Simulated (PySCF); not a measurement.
## Electronic structure of C2H6Br2O2Zr (SMILES C[O][Zr]([Br])([Br])[O]C) in real space

The calculation's input:

```
{"job": {"kind": "uv", "xc": "PBE0", "basis": "def2-SVPD", "ip": true, "nstates": 10}, "charge": 0, "multiplicity": 1}
Zr     0.897295     0.053149     0.868790
Br     0.771162     0.218541     3.385624
Br     3.261598     0.029217     0.016635
O      0.066186     1.562887     0.096151
C     -0.542361     2.603729    -0.590410
H     -0.785415     3.426315     0.101973
H     -1.474363     2.262963    -1.070870
H      0.132067     2.991439    -1.372079
O      0.065728    -1.539753     0.279035
C     -0.478319    -2.677157    -0.302325
H      0.269769    -3.177506    -0.939832
H     -1.349725    -2.419018    -0.926715
H     -0.802992    -3.386895     0.476223
```

Launched as:

```sh
OMP_NUM_THREADS=1 python probes_run.py task.json out
```

Geometry: PBE0-D3(BJ)/def2-SVP; core potentials replace the inner electrons of Zr.

Level of theory: PBE0/def2-SVPD, SCF density, gas phase, scalar-relativistic core potentials on the heavy atoms (PySCF 2.14.0).

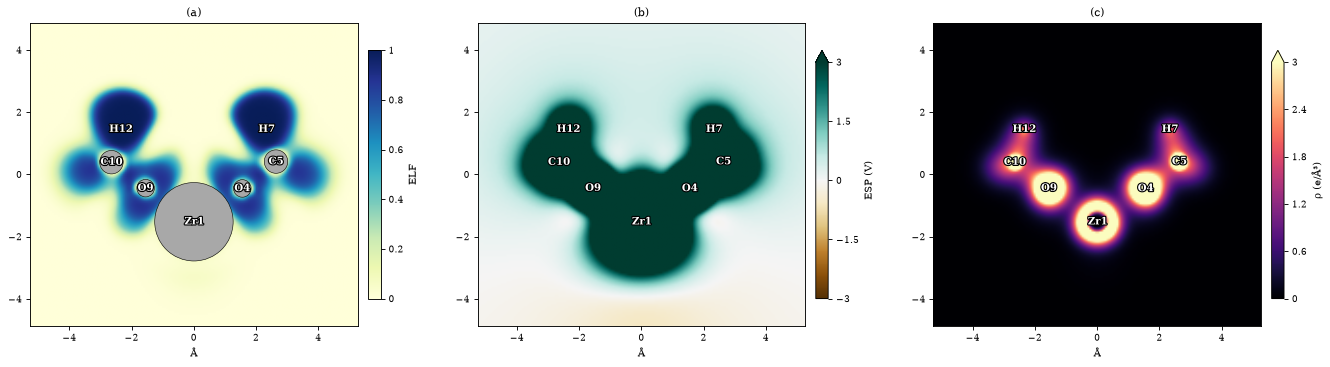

Figure 1. (a) ELF; (b) molecular electrostatic potential; (c) electron density on the plane of atoms O4, Zr1 and O9. Grey discs cover the atomic cores in the ELF map.

**What does the map show?**

The plane passes through Zr, O, C and H nuclei. C–O (1.39 Å): ρ at the midpoint is about 2.1 e/Å³, with its minimum of 1.7 e/Å³ about 0.5 Å from C; the ELF peaks at about 0.90 between the atoms: a shared but strongly polarised pair. Zr–O (1.89 Å): the density is about 0.96 e/Å³ at the midpoint; the ELF peaks at about 0.80 in the valence shell of O, 0.5 Å from its nucleus, and drops to about 0.20 between the two atoms. C–H (1.10 Å): ρ at the midpoint is about 2 e/Å³; the ELF climbs to about 1 towards the hydrogen, as it does in any bond to H: a covalent bond by its length. In this plane, outside the dense part of the molecule, the potential is most negative (−0.6 V) near Br2, which lies off the plane.

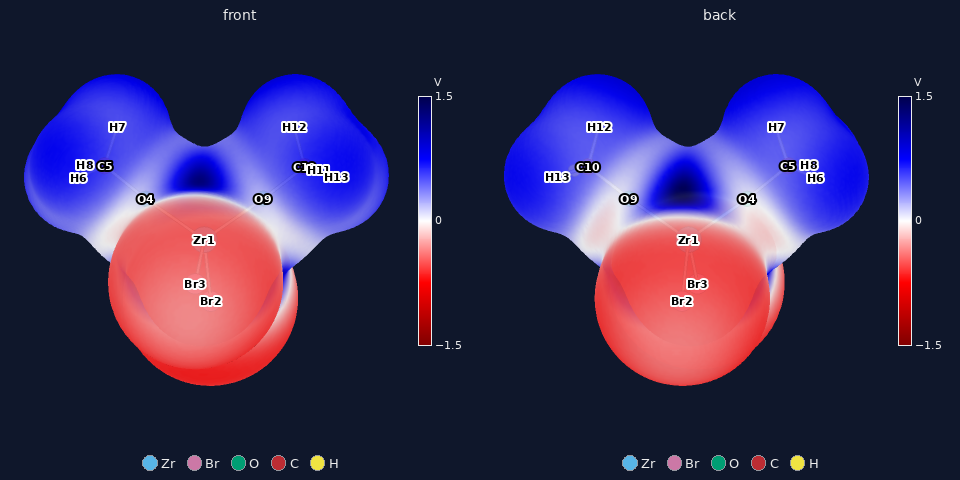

Figure 2. The electrostatic potential painted on the density surface at 0.001 e/bohr³, seen from the front and from behind; red is negative and blue positive.

**Where is the surface potential most negative and most positive?**

The most negative region (about −0.7 V) lies over Br2 and Br3, the most positive (about +1.3 V) over Zr1.

Time and hardware: the TDDFT PBE0/def2-SVPD run behind this (13 atoms in its input) needed 14 min (wall time) on one thread of AMD EPYC, with a peak memory of 1.4 GiB. The host was shared with other jobs.
